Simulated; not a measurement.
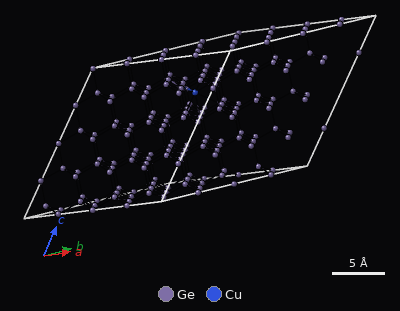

A defect cell of composition Ge₁₂₈Cu (cell charge +1), before the relaxation. A ball-and-stick model of the cell of the calculation, seen from a free direction.

The atoms of the start lie slightly off their symmetric places, so part of the fall in energy undoes that.

The calculation used DFT, PBEsol, PAW, plane waves.

Set-up: plane-wave cutoff 420 eV; k-point mesh 1 × 1 × 1; mesh shifted by (0.25, 0.25, 0.25); no spin polarisation; atoms relaxed in a fixed cell; force threshold 0.03 eV/Å; at most 80 steps.

```
Ge Cu
1.0
     0.00000   11.35118   11.35118
    11.35118    0.00000   11.35118
    11.35118   11.35118    0.00000
Ge Cu
128 1
Cartesian
  22.6549 11.3561 11.3979
  11.3414 17.0241 5.6841
  17.0010 11.3309 5.6744
  16.9871 5.7245 11.3840
  5.6605 5.6814 5.7159
  17.0237 17.0362 11.3963
  5.7063 11.3224 5.6829
  5.6503 11.3713 11.3228
  11.3593 5.6989 5.6830
  11.3268 5.7189 11.3695
  11.3230 11.3474 5.6640
  11.3224 11.3309 11.3850
  11.3410 11.3618 16.9994
  11.3151 17.0293 11.3397
  17.0364 11.4038 11.3440
  17.0582 17.0600 16.9777
  1.3984 1.4063 1.4045
  1.4455 7.0922 7.0725
  7.1129 1.3837 7.1200
  7.1036 7.1075 1.4516
  7.1114 7.0895 7.0644
  7.0957 7.1357 12.7593
  7.0702 12.7576 7.0901
  7.1169 12.7909 12.7976
  12.7526 7.1038 7.1086
  12.7602 7.1051 12.7737
  12.7603 12.7724 7.0811
  12.7703 12.7228 12.7537
  12.7639 12.8062 18.4342
  12.7925 18.4370 12.7468
  18.4374 12.7735 12.7690
  18.4572 18.4761 18.4177
  14.1882 14.1911 22.6655
  14.1835 14.1708 5.6668
  14.2002 8.5207 16.9969
  2.8430 8.5305 11.3568
  8.4899 2.8449 5.6463
  8.5292 2.8384 11.3573
  8.5570 19.8690 11.3434
  8.4946 8.5091 5.6528
  8.5206 8.5121 11.3457
  19.8162 19.8569 17.0562
  19.8415 14.1826 17.0042
  8.4711 14.2104 11.3593
  14.1773 8.5596 5.6665
  14.1492 8.5039 11.3319
  14.1994 14.1975 11.3535
  14.1606 14.1869 17.0047
  4.2576 4.2436 1.4086
  4.2377 4.2651 7.1017
  4.2270 9.9145 7.1072
  4.2512 9.9085 12.7443
  9.9319 4.2791 7.0786
  9.9441 4.2207 12.7846
  9.9573 9.9072 1.4341
  9.9218 9.9132 7.0735
  9.9583 9.9243 12.7577
  9.9412 9.9103 18.4575
  9.9361 15.5891 7.0970
  9.9158 15.6015 12.7509
  15.6401 9.9124 7.0443
  15.6084 9.9052 12.7865
  15.5844 15.6024 12.7474
  15.5958 15.6273 18.4755
  14.1958 11.3478 2.8619
  14.1907 5.6712 14.1771
  14.1584 17.0204 8.5203
  14.1962 11.3601 19.8409
  8.5088 0.0258 8.5314
  8.4951 17.0320 14.1572
  8.4982 5.6849 8.5049
  8.5139 5.6914 14.1730
  19.8492 11.3453 14.1965
  8.5523 11.3568 8.5173
  8.5100 11.3400 14.1697
  19.8282 17.0473 19.9019
  14.1740 5.6882 8.5096
  14.2140 11.3961 8.5061
  14.1559 11.3231 14.1926
  14.2089 17.0432 14.1582
  4.2530 1.4630 4.2645
  4.2315 7.1268 4.2368
  4.2710 7.0859 9.9307
  4.2822 12.7723 9.9586
  9.9234 1.3955 9.9087
  9.9250 7.0603 4.2404
  9.9298 7.0790 9.9367
  9.9486 7.0877 15.6271
  9.9146 12.7571 4.2530
  9.9543 12.7533 9.9441
  9.9060 12.7748 15.6219
  9.9048 18.4516 9.9370
  15.6069 7.0898 9.9396
  15.6056 12.7595 9.9545
  15.6042 12.7319 15.5981
  15.6086 18.4273 15.6070
  11.3645 2.8440 14.1777
  11.3500 8.5253 19.8570
  5.6995 14.1687 14.1966
  17.0308 14.1805 8.5220
  17.0016 8.5110 14.1924
  5.6676 8.5089 8.5125
  17.0062 19.8685 14.1850
  17.0467 14.1976 19.8502
  11.3447 2.8134 8.5333
  11.3676 19.8736 14.1718
  11.3717 8.5047 8.5126
  11.3491 8.5318 14.1940
  11.3230 14.1903 8.5543
  11.3872 14.1575 14.2017
  17.0239 8.5144 8.5301
  17.0554 14.2129 14.1800
  1.4455 4.2675 4.2525
  1.4193 9.9165 9.9250
  7.0806 4.2783 4.2593
  7.0894 4.2904 9.9460
  7.1051 9.9550 4.2255
  7.1092 9.9362 9.9379
  7.0944 9.9326 15.6119
  7.1161 15.6137 9.9273
  12.7496 4.2545 9.9571
  12.7583 9.9138 4.2321
  12.7443 9.9115 9.9076
  12.7962 9.9224 15.6038
  12.7706 15.6188 9.9664
  12.7354 15.6171 15.6279
  18.4394 9.9452 9.9350
  18.4336 15.6018 15.6010
  12.7387 12.7578 9.9368
```

> What does the optimiser find from here?

After 5 geometry steps the energy has fallen by 1.062 eV per cell of the calculation. Largest force component: 0.85 eV/Å at the start, 0.013 eV/Å at the end. The atom that moves furthest is Ge63 (0.11 Å along [1 2 1]). Largest moves by element: Ge 0.11 Å, Cu 0.03 Å. The lattice vectors keep their values. Near-neighbour distances that change, for instance: Ge109–Cu129 2.443 → 2.532 Å, Ge32–Ge42 2.368 → 2.453 Å, Ge16–Ge64 2.537 → 2.453 Å, Ge1–Ge114 2.528 → 2.453 Å. Among the angles between lasting bonds that change: Ge22–Ge6–Ge63 112.5° → 107.1°, Ge6–Ge63–Ge112 107.4° → 111.2°, Ge63–Ge112–Ge128 110.8° → 107.1°.

History of the run:

| step | E − E(0), meV/atom | largest force component, eV/Å |
| --- | --- | --- |
| 0 | 0.00 | 0.8535 |
| 1 | -7.89 | 0.1766 |
| 2 | -8.20 | 0.0532 |
| 3 | -8.22 | 0.0426 |
| 4 | -8.23 | 0.0304 |
| 5 | -8.23 | 0.0132 |

The end point in the same view:

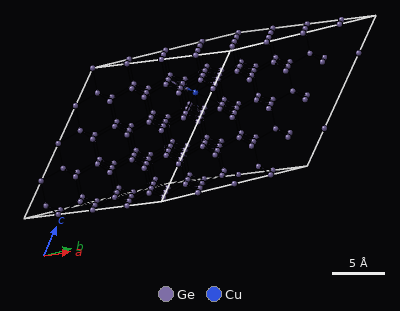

Limits of the set-up: the cell is charged, on a uniform background, and energies carry no finite-size correction.

Cost: the PBEsol relaxation behind this (129 atoms in its input) needed 14 s of wall time on one NVIDIA GB200 GPU, with 8 threads of Arm Neoverse V2. The command was `dft run in.yaml --threads 8 --pin off --max-ram 118750MiB --runs-dir r --events-out ev --progress --plain --backend cuda --devices 0, --max-vram 170GiB`. The host was shared, and the program was a development build.
